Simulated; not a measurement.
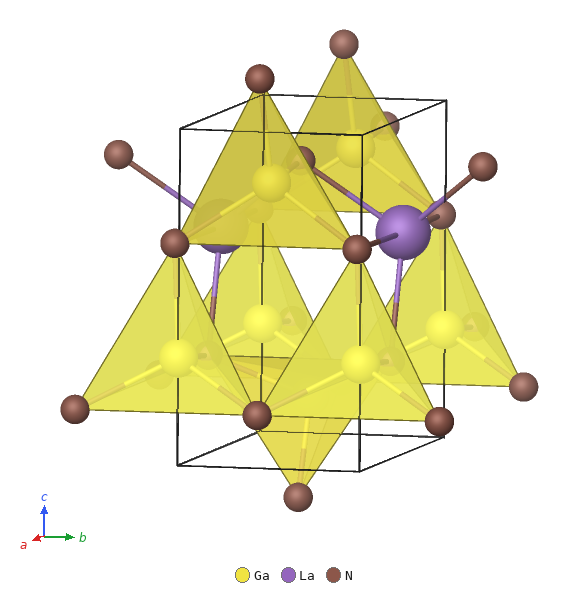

Polyhedral drawing of the structure, looking slightly off an axis. The conventional unit cell is drawn as a box. Some neighbours outside the box are added.

LaGa3N4, space group Pm (No. 6), a = 5.438 Å, b = 3.356 Å, c = 5.988 Å, α = 90.00°, β = 91.58°, γ = 90.00°. Source of the structure: a structure type filled with these elements by a generator (whether the compound takes this form wasn't checked). Earlier steps of the study, as a rule a relaxation of our own, may have changed the cell and positions, so they can lie some per cent off the listed ones. It was the input of a calculation with the program.

This one geometry was computed with an electronic-structure code (DFT, plane waves, PAW) at five levels of theory: PBE0, r2SCAN, PBE with spin-orbit coupling, PBE and HSE06. It was relaxed beforehand with r2SCAN.

> Which level gives the highest pressure at this volume, and what does that say about its equilibrium volume?

Highest: PBE with spin-orbit coupling (3.9 GPa) and PBE (3.9 GPa), which points to the largest equilibrium volume. Lowest, with the smallest volume: PBE0 (-0.5 GPa) and HSE06 (-0.4 GPa). Levels within 0.5 GPa of each other can't be told apart.

> How does the band gap change with the level of theory?

PBE: a gap of 0.39 eV, indirect; PBE with spin-orbit coupling: a gap of 0.39 eV, indirect; r2SCAN: a gap of 0.70 eV, indirect; HSE06: a gap of 1.49 eV, indirect; PBE0: a gap of 2.17 eV, indirect.

> Collect the results in a table.

| level | cutoff (eV) | k-mesh of the run's cell | gap (eV) | pressure (GPa) |
| --- | --- | --- | --- | --- |
| PBE0 | 420 | 4×4×4 | 2.17 | -0.5 |
| r2SCAN | 500 | 6×8×4 | 0.70 | 0.0 |
| PBE with spin-orbit coupling | 420 | 6×8×4 | 0.39 | 3.9 |
| PBE | 420 | 6×8×4 | 0.39 | 3.9 |
| HSE06 | 420 | 4×4×4 | 1.49 | -0.4 |

Gaps are taken on the k-mesh, the band path or extra points of each run.

Time and hardware: 5 timed runs behind this (inputs of 8 atoms) needed 19 s to 3.5 min of wall time each (median 1.8 min), on 4 threads of Arm Neoverse V1. Of these: PBE band structure, 19 s; r2SCAN single point, 28 s; HSE06 single point, 3.2 min; PBE0 single point, 3.5 min. Launch command: `dft run input.yaml --threads 4 --pin off --max-ram 6451MiB --backend cpu --events-out ev --progress --plain --runs-dir out`. Each time covers all that its run computed. The hosts were shared, so the times are rough. The program was a development build.
